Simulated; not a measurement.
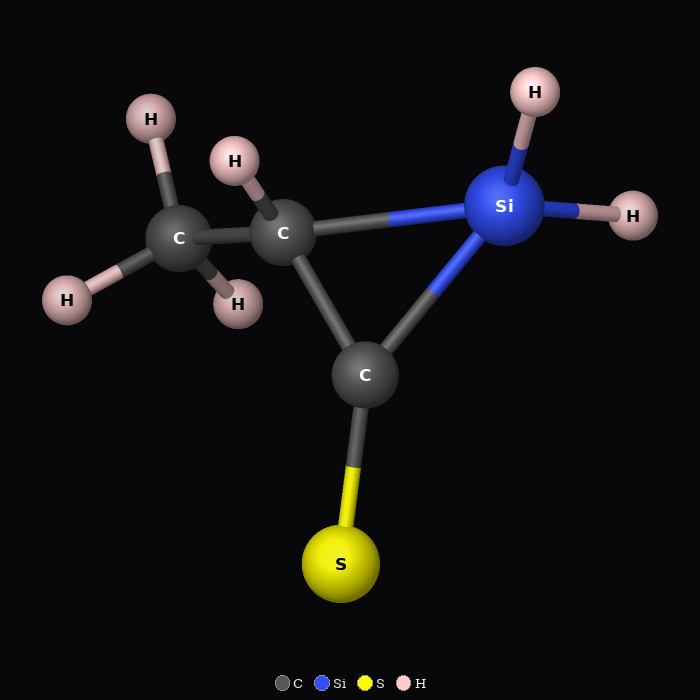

Starting geometry of the run.

Input file:

```yaml
crystal:
  periodic: [false, false, false]
  atoms:
    - {symbol: C, position_ang: [-1.246223, 0.222669, 0.860700]}
    - {symbol: C, position_ang: [-0.129736, -0.426741, 0.094290]}
    - {symbol: Si, position_ang: [1.695537, -0.052006, -0.310490]}
    - {symbol: C, position_ang: [0.151552, -0.094409, -1.311219]}
    - {symbol: S, position_ang: [-0.689740, 0.580526, -2.500585]}
    - {symbol: H, position_ang: [-1.236854, 1.303194, 0.704405]}
    - {symbol: H, position_ang: [-1.158922, 0.023511, 1.930213]}
    - {symbol: H, position_ang: [-2.216309, -0.147176, 0.517894]}
    - {symbol: H, position_ang: [-0.034679, -1.508902, 0.261667]}
    - {symbol: H, position_ang: [2.342920, 1.260529, -0.094780]}
    - {symbol: H, position_ang: [2.587854, -1.218095, -0.131595]}
basis:
  gaussian: {orbitals: "6-31G*"}
hamiltonian: {xc: {name: PBE}, dispersion: d4}
md: {timestep: 2 fs, n_steps: 30, ensemble: nve, temperature: 300, initial_velocities: maxwell_boltzmann, seed: 936}
```

Command:

```sh
dft run in.yaml --threads 4 --pin off --events-out ev --progress --plain --max-ram 10444MiB
```

Result (its end):

```
mean field -21905.52007361 eV, -805.0130146104 hartree, gradient 3.1e-5 eV, S^2 0.000000; 1 other end points of the search recorded, 0 dependent functions left out
the calculation of the forces begins
reference -21905.52010865 eV, -805.0130158980 hartree; 27, 27 occupied and 68, 68 virtual orbitals, 1173 factors
md step    30: t =    60.00 fs  T =   167.7 K  F+E_penalty+E_count = -21905.80394509 eV  E_kin = 0.195089 eV  conserved = -21905.60885598 eV  (31 SCF iters, 5 dispersion substeps)
Total energy: -21905.80398012 eV, -805.0234479823 hartree
Atom 0 at    -1.294939     0.227929     0.822894 Å, force    -0.926980    -0.096194    -1.523844 eV/Å
Atom 1 at    -0.138553    -0.407349     0.100759 Å, force    -0.271795     0.831825     0.216692 eV/Å
Atom 2 at     1.703070    -0.056760    -0.358624 Å, force     0.911577    -0.150306     0.339779 eV/Å
Atom 3 at     0.160654    -0.189890    -1.309211 Å, force    -0.523595    -0.435466     0.059224 eV/Å
Atom 4 at    -0.671583     0.606916    -2.439928 Å, force    -0.380914     0.399729    -0.948778 eV/Å
Atom 5 at    -1.469473     1.258430     0.431991 Å, force     0.196701    -0.246224     0.496891 eV/Å
Atom 6 at    -1.236806     0.149437     1.895517 Å, force     0.247325     0.259707     0.796812 eV/Å
Atom 7 at    -2.212439    -0.337708     0.518408 Å, force     0.207457     0.213155     0.136350 eV/Å
Atom 8 at     0.020615    -1.433845     0.368304 Å, force     0.272825    -1.222392     0.428801 eV/Å
Atom 9 at     2.317025     1.258349    -0.493314 Å, force     0.281409     0.696610     0.110818 eV/Å
Atom 10 at     2.654778    -1.044546     0.228264 Å, force    -0.014011    -0.250447    -0.112746 eV/Å
Dipole moment:     0.210266    -0.209779     0.600634 e Å
```

The calculation finished and met its thresholds.

Run time: the run behind this (11 atoms in its input) needed 31 s on 4 threads (processor not recorded). The program was a development build.
